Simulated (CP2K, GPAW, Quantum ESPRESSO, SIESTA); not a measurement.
## Wurtzite SiC, size series (200 atoms): runs against a plane-wave reference

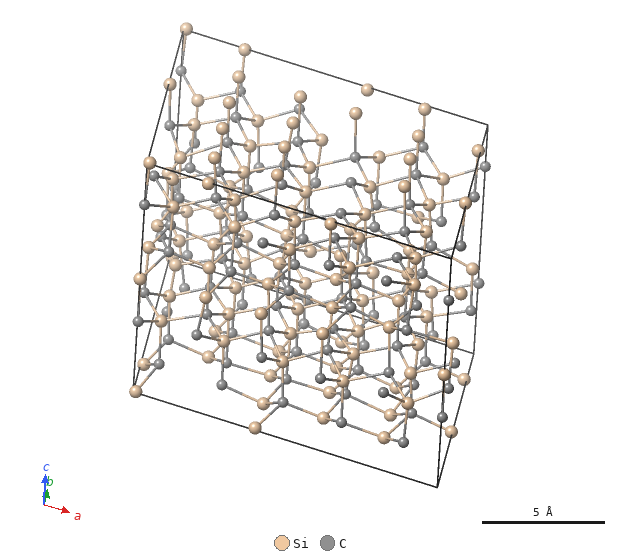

The cell (silicon light orange, carbon grey). Bonds to atoms that aren't drawn are left out. Some periodic images of atoms are drawn too.

The cell holds 200 atoms: 100 Si and 100 C. Cell: a = 15.380 Å, b = 15.380 Å, c = 10.096 Å, α = 90.0°, β = 90.0°, γ = 120.0°. It derives from SiC (wurtzite), repeated 5×5×2. Wurtzite SiC (a = 3.076 Å, c = 5.048 Å), 5 x 5 x 2 conventional cells; every coordinate displaced by a Gaussian of 0.08 Å. Then every atom was moved at random, 0.03 Å r.m.s. a Cartesian component.

Geometry: as built.

The reference, a calculation:

- method: Kohn-Sham DFT, PBE, SSSP efficiency 1.3.0 pseudopotentials, plane waves (Quantum ESPRESSO 7.5); sssp-pbe-1.3.0-efficiency, cutoffs 45/360 Ry, Γ point
- r.m.s. force component: 2.614 eV/Å
- longest force: 11 eV/Å
- pressure: 10.52 GPa
- gap (highest filled to lowest empty level): 1.468 eV
- time: 7.2 min on 4 MPI ranks of Arm Neoverse V2, shared host
- CPU time: 29 min

Runs, in no order:
A. CP2K GFN1-xTB, OT DIIS: GFN1-xTB tight binding (the program's own implementation), orbital transformation
B. GPAW PBE, LCAO szp(dzp), h 0.2 Å: Kohn-Sham DFT, PBE, PAW, atomic orbitals (szp(dzp))
C. CP2K PBE, DZVP-MOLOPT-SR, 450/50 Ry, OT CG: Kohn-Sham DFT, PBE, GTH-PBE pseudopotentials, Gaussian and plane waves, DZVP-MOLOPT-SR-GTH, orbital transformation
D. GPAW PBE, LCAO dzp, h 0.2 Å: Kohn-Sham DFT, PBE, PAW, atomic orbitals (dzp)
E. SIESTA PBE, DZ, shift 0.01 Ry, mesh 300 Ry: Kohn-Sham DFT, PBE, PseudoDojo 0.4.1 norm-conserving pseudopotentials (converted to PSML), numerical atomic orbitals (DZ), diagonalisation

Q: Order them from the smallest to the largest r.m.s. force difference.

C, D, B, E, A.

```tsv
run	Δ force, r.m.s. (meV/Å)	share of r.m.s. force (%)
C. CP2K PBE, DZVP-MOLOPT-SR, 450/50 Ry, OT CG	42.0	1.60
D. GPAW PBE, LCAO dzp, h 0.2 Å	124	4.75
B. GPAW PBE, LCAO szp(dzp), h 0.2 Å	188	7.20
E. SIESTA PBE, DZ, shift 0.01 Ry, mesh 300 Ry	387	14.8
A. CP2K GFN1-xTB, OT DIIS	703	26.9
```

Periodic xTB results under one method name differ between programs and library versions. The electronic-structure runs sample only Γ, in a cell whose shortest periodic width is 10 Å.

[Logs are printed without paths, hosts, clocks, repeated set-up lines and the standing remarks that a program may print on its own settings, such as how far it seeks lower states.]

[Hosts, paths, dates, database ids (printed as entryN), source tags and the programs' standing remarks are cut or masked in the printed files.]
